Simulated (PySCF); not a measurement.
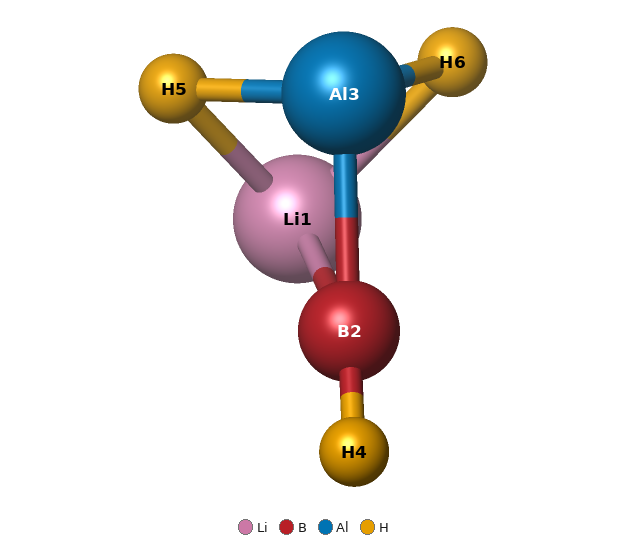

Numbered structure. Computed geometry: PBE-D4/def2-SVP optimisation. No frequency run is at hand to confirm it as a minimum.

What are the angles B2–Li1–H5, B2–Li1–H6, H5–Li1–H6, Li1–B2–Al3, Li1–B2–H4, Al3–B2–H4, B2–Al3–H5, B2–Al3–H6, H5–Al3–H6, Li1–H5–Al3, Li1–H6–Al3?

```
     angle  degrees
 B2–Li1–H5     76.1
 B2–Li1–H6     79.8
 H5–Li1–H6     75.8
Li1–B2–Al3     63.6
 Li1–B2–H4    144.8
 Al3–B2–H4    151.0
 B2–Al3–H5     94.0
 B2–Al3–H6    100.9
 H5–Al3–H6     93.9
Li1–H5–Al3     80.5
Li1–H6–Al3     79.4
```

The calculation behind this (6 atoms in its input) took 27 s of wall time on 2 threads of AMD EPYC 9B45. The host was shared with other jobs, which can slow a run.
